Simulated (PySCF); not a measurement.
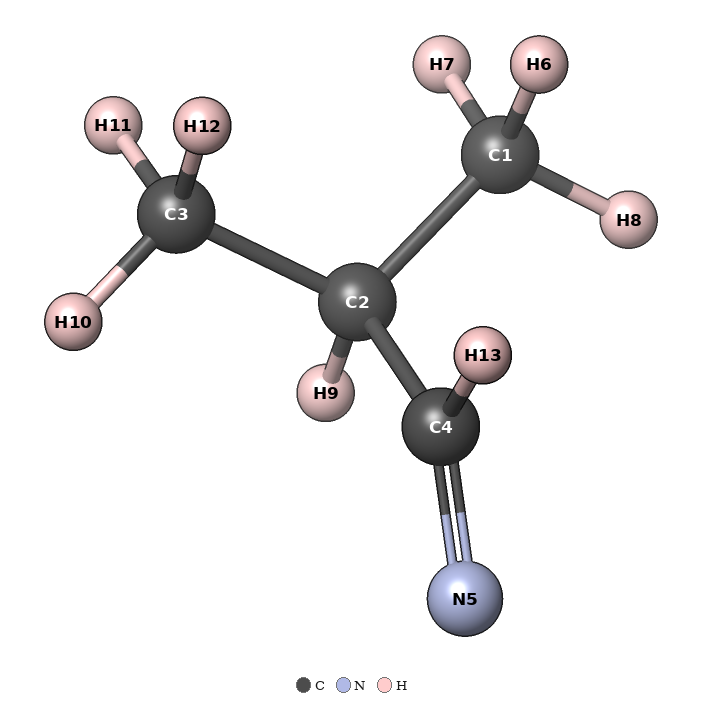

The species is neutral and a spin doublet. The computed structure is the end point of a PBE0-D3(BJ)/def2-SVP optimisation. No frequency run is at hand to confirm it as a minimum. Level of theory: UKS B3LYP, IGLO-III on C N, pcH-1 on H, non-relativistic (PySCF 2.14.0). Fermi-contact and spin-dipolar terms alone, no spin-orbit part.

### Which nucleus has the largest dipolar (anisotropic) hyperfine coupling?

14N at N5: principal values −45.7, −35.2, 80.9 MHz.

List the isotropic and dipolar parts for the nuclei with the largest dipolar parts, one of each equivalent set.

```json
{"atom": "N5", "isotope": "14N", "a_iso (MHz)": "22.7", "dipolar part (MHz)": "−45.7, −35.2, 80.9"}
{"atom": "C2", "isotope": "13C", "a_iso (MHz)": "86.5", "dipolar part (MHz)": "−10.4, −9.3, 19.7"}
{"atom": "C4", "isotope": "13C", "a_iso (MHz)": "−62.1", "dipolar part (MHz)": "−17.9, 1.1, 16.8"}
{"atom": "H9", "isotope": "1H", "a_iso (MHz)": "−7.9", "dipolar part (MHz)": "−8.2, −1.6, 9.8"}
{"atom": "H13", "isotope": "1H", "a_iso (MHz)": "222.9", "dipolar part (MHz)": "−5.3, −4.3, 9.6"}
{"atom": "H8", "isotope": "1H", "a_iso (MHz)": "1.8", "dipolar part (MHz)": "−1.9, −1.5, 3.4"}
{"atom": "H6", "isotope": "1H", "a_iso (MHz)": "0.0", "dipolar part (MHz)": "−1.8, −0.9, 2.7"}
{"atom": "H7", "isotope": "1H", "a_iso (MHz)": "4.6", "dipolar part (MHz)": "−1.3, −0.8, 2.1"}
```

Cost: the PySCF run behind this (13 atoms in its input) took 45 s of wall time on one thread of Arm Neoverse V2, with a peak memory of 0.71 GiB. The host was shared, so the time is rough.
